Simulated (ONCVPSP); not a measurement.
ONCVPSP 4.0.1 input (lines: element, Z, core and valence counts, functional; n l f; lmax; l rc ep ncon nbas qcut; lloc lpopt rc5 dvloc0; l nproj debl; icmod fcfact rcfact), Wu-Cohen, scalar-relativistic:

```
  Ca 20.00    4    2  -118130      upf
    1    0    2.00
    2    0    2.00
    2    1    6.00
    3    0    2.00
    3    1    6.00
    4    0    2.00
    2
    0    3.15    0.00    4    7    1.80
    1    1.60    0.00    4    8    8.10
    2    2.70    0.35    3    7    3.30
    4    5    1.30    2.00
    0    2    3.60
    1    3    2.60
    2    2    3.50
    3    3.75    1.45
```

In the d channel the program set the typed energies aside and used -0.072, 3.428 Ha.

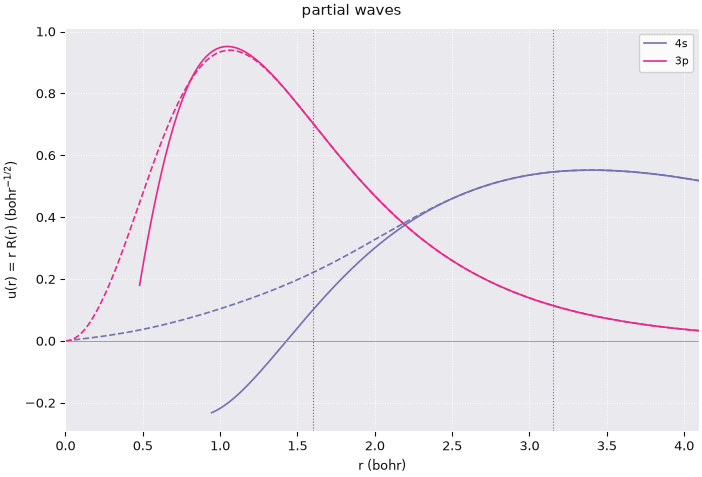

Partial waves u(r) = r R(r), all-electron (solid) and pseudo (dashed). Dotted lines mark the matching radii. The all-electron curves start outside the innermost oscillations, which aren't drawn.

Pseudo-waves: 4s has no node; 3p has no node.

- Cutoffs needed: 14 Ha and 17 Ha (the cutoffs at which the residual kinetic energy of the hardest occupied pseudo-wave falls to 1 and 0.1 mHa per electron)
- Ghost test: no bound ghost flagged; GHOST(+) flagged for s at 33.7 eV, d at 97.3 eV (flags above 300 eV left out)
- Largest excitation error: +30 meV (all-electron minus pseudo) for 3p6 4s0, out of 4 test configurations
- rms error of d²Exc/dni dnj: 5.26 mHa without and 2.92 mHa with the model core

Run time: the ONCVPSP run behind this took 4.5 s on one thread (processor not recorded).
